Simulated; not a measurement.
# AlGeH5Si: rigid scan of one bond length from a Python script

How does the energy of AlGeH5Si change as one bond is stretched? Aim: a rigid scan of one bond length, for AlGeH5Si, run from a script.

All numbers are computed with an electronic-structure code through its Python package. Level of theory: CAM-B3LYP/def2-SVP.

### Step 1. Starting point

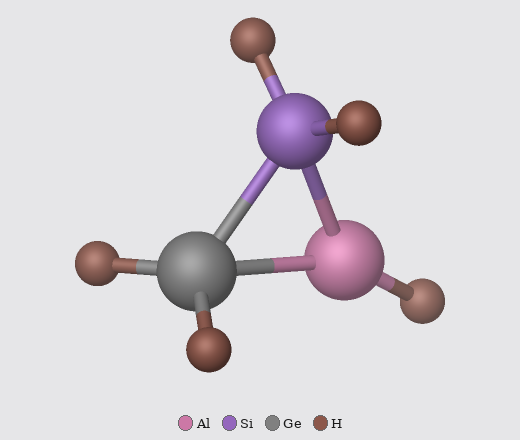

The structure that the script starts from, seen from a chosen angle (aluminium pink, silicon purple, germanium grey, hydrogen brown).

The script holds or builds the structure itself.

### Step 2. Script

The input, scan.py:

```python
"""Stretching a bond of AlGeH5Si, the rest held rigid."""

import dft as az
import matplotlib.pyplot as plt
import numpy as np

GEOMETRY = """
Al   -1.19960   -0.13290   -0.93460
Si    0.31430    1.17440    0.28850
Ge    0.55130   -1.08440    0.38890
H    -2.44080   -0.20200   -1.91450
H     1.31520    1.87250   -0.55210
H    -0.23060    1.81620    1.50180
H     1.70400   -1.71580   -0.49230
H     0.07830   -1.78510    1.65850
"""

mol = az.Crystal.molecule()
for line in GEOMETRY.strip().splitlines():
    symbol, *xyz = line.split()
    mol = mol.atom(symbol, [float(v) for v in xyz])

symbols = [site.symbol for site in mol.cartesian_sites]
start = np.array([site.position_ang for site in mol.cartesian_sites])
axis = (start[5] - start[1]) / np.linalg.norm(start[5] - start[1])
moving = [5]
lengths, energies = [1.3, 1.359, 1.418, 1.477, 1.536, 1.595, 1.654, 1.743], []
for length in lengths:
    xyz = start.copy()
    xyz[moving] += (length - np.linalg.norm(start[5] - start[1])) * axis
    point = az.Crystal.molecule()
    for symbol, place in zip(symbols, xyz):
        point = point.atom(symbol, place.tolist())
    calculation = (
        point.calculation()
        .basis(gaussian="def2-SVP")
        .functional("CAM-B3LYP")
    )
    summary = calculation.run(threads=1, backend="cpu").report
    energies.append(summary["free_energy_ev"])
    print(f"r = {length:6.3f} A  E = {energies[-1]:.5f} eV  <S^2> = {abs(summary['mean_field']['state']['spin_squared']):.3f}")

# quartic fit about the minimum
fit = np.polynomial.Polynomial.fit(lengths, np.array(energies) - min(energies), 4).convert()
roots = [r.real for r in fit.deriv().roots() if abs(r.imag) < 1e-9 and fit.deriv(2)(r.real) > 0]
r_e = min(roots, key=lambda r: abs(r - lengths[int(np.argmin(energies))]))
print(f"minimum of the fit at {r_e:.4f} A, force constant {fit.deriv(2)(r_e):.2f} eV/A^2")
plt.figure(figsize=(4.5, 3))
plt.plot(lengths, np.array(energies) - min(energies), "o-")
plt.xlabel("bond length (A)")
plt.ylabel("E - E(min) (eV)")
plt.tight_layout()
plt.savefig("scan.png", dpi=100)
```

### Step 3. The input behind the calls

The engine receives this input (first run):

```yaml
crystal:
  periodic: [false, false, false]
  atoms:
    - { symbol: Al, position_ang: [-1.1996, -0.1329, -0.9346] }
    - { symbol: Si, position_ang: [0.3143, 1.1744, 0.2885] }
    - { symbol: Ge, position_ang: [0.5513, -1.0844, 0.3889] }
    - { symbol: H, position_ang: [-2.4408, -0.202, -1.9145] }
    - { symbol: H, position_ang: [1.3152, 1.8725, -0.5521] }
    - { symbol: H, position_ang: [-0.16536748338537607, 1.739367133119351, 1.356550206627779] }
    - { symbol: H, position_ang: [1.704, -1.7158, -0.4923] }
    - { symbol: H, position_ang: [0.0783, -1.7851, 1.6585] }
basis:
  gaussian:
    orbitals: def2-SVP
hamiltonian:
  xc: cam_b3lyp
```

### Step 4. Running it

Run with:

```
> python scan.py
```

What it wrote:

```text
r =  1.300 A  E = -71063.37516 eV  <S^2> = 0.000
r =  1.359 A  E = -71063.61774 eV  <S^2> = 0.000
r =  1.418 A  E = -71063.75188 eV  <S^2> = 0.000
r =  1.477 A  E = -71063.80111 eV  <S^2> = 0.000
r =  1.536 A  E = -71063.78442 eV  <S^2> = 0.000
r =  1.595 A  E = -71063.71708 eV  <S^2> = 0.000
r =  1.654 A  E = -71063.61130 eV  <S^2> = 0.000
r =  1.743 A  E = -71063.39987 eV  <S^2> = 0.000
minimum of the fit at 1.4892 A, force constant 17.93 eV/A^2
```

Run time: 33 s. Hardware: 1 thread of Arm Neoverse V2, shared host; peak memory 0.32 GiB.

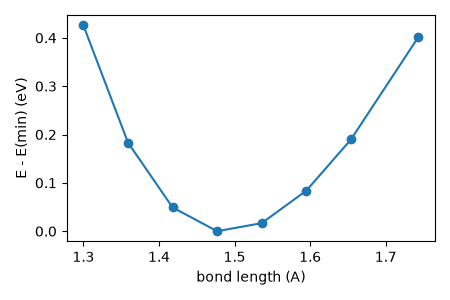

The script's own figure, scan.png.

### Step 5. What changed from run to run

The engine's inputs for some of the other runs:

Run 2, against run 1:

```diff
@@ -9 +9 @@
-    - { symbol: H, position_ang: [-0.16536748338537607, 1.739367133119351, 1.356550206627779] }
+    - { symbol: H, position_ang: [-0.18713700763132773, 1.7650079491609216, 1.4050232544670398] }
```

Run 6, against run 1:

```diff
@@ -9 +9 @@
-    - { symbol: H, position_ang: [-0.16536748338537607, 1.739367133119351, 1.356550206627779] }
+    - { symbol: H, position_ang: [-0.2742151046151345, 1.8675712133272038, 1.5989154458240826] }
```

Run 7, against run 1:

```diff
@@ -9 +9 @@
-    - { symbol: H, position_ang: [-0.16536748338537607, 1.739367133119351, 1.356550206627779] }
+    - { symbol: H, position_ang: [-0.2959846288610861, 1.8932120293687742, 1.6473884936633434] }
```

Lines on the test bed's own set-up are left out of the output.

### Step 6. The runs side by side

One row for each of the 8 runs:

```
run  distance (Å)  energy from run 4 (eV)  SCF cycles  CPU time (s)
  1          1.30                  0.4259          18           4.1
  2          1.36                  0.1834          17             4
  3          1.42                  0.0492          17             4
  4          1.48                  0.0000          17             4
  5          1.54                  0.0167          17             4
  6          1.59                  0.0840          17             4
  7          1.65                  0.1898          18             4
  8          1.74                  0.4012          18           4.1
```

### Step 7. Summary of results

| quantity | value |
| --- | --- |
| bond length at the fit's minimum | 1.4892 Å |
| runs compared | 8 |
| range of energy | 0.426 eV |
| lowest point, distance (Å) | 1.48 |

**Reading.** The lowest point, at 1.48, lies inside the range. The ends stand 0.426 and 0.401 eV above it. The distance scanned is the script's pair 1, 5. Caveats:
- The rest of the molecule is held rigid at a force-field or estimated start geometry, and the basis set is modest; single-reference methods fail as a bond breaks.
- The orbitals are restricted, so S² is zero by construction.
